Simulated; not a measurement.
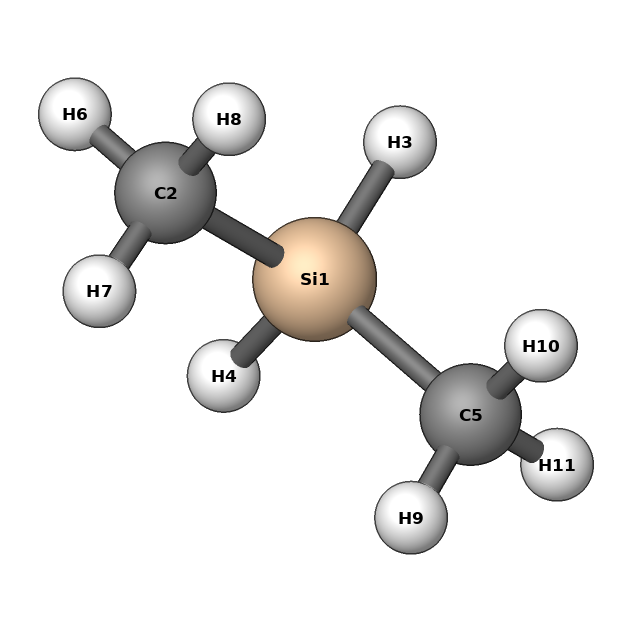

The questions are on Mulliken charges. The computed structure is the end point of a PBE0-D4/def2-TZVP optimisation. Properties computed with RKS PBE0-D4/def2-TZVP.

List the Mulliken charges.

| atom | value (e) |
| --- | --- |
| Si1 | 0.24 |
| C2 | −0.50 |
| H3 | −0.04 |
| H4 | −0.04 |
| C5 | −0.50 |
| H6 | 0.14 |
| H7 | 0.14 |
| H8 | 0.14 |
| H9 | 0.14 |
| H10 | 0.14 |
| H11 | 0.14 |

Mulliken values depend strongly on the basis set and can even reverse the polarity of a bond.

Cost: the PBE0-D4/def2-TZVP relaxation behind this (11 atoms in its input) took 3.9 s of wall time on 8 threads of Arm Neoverse V2. The host was shared, so the time is rough. The program was a development build.
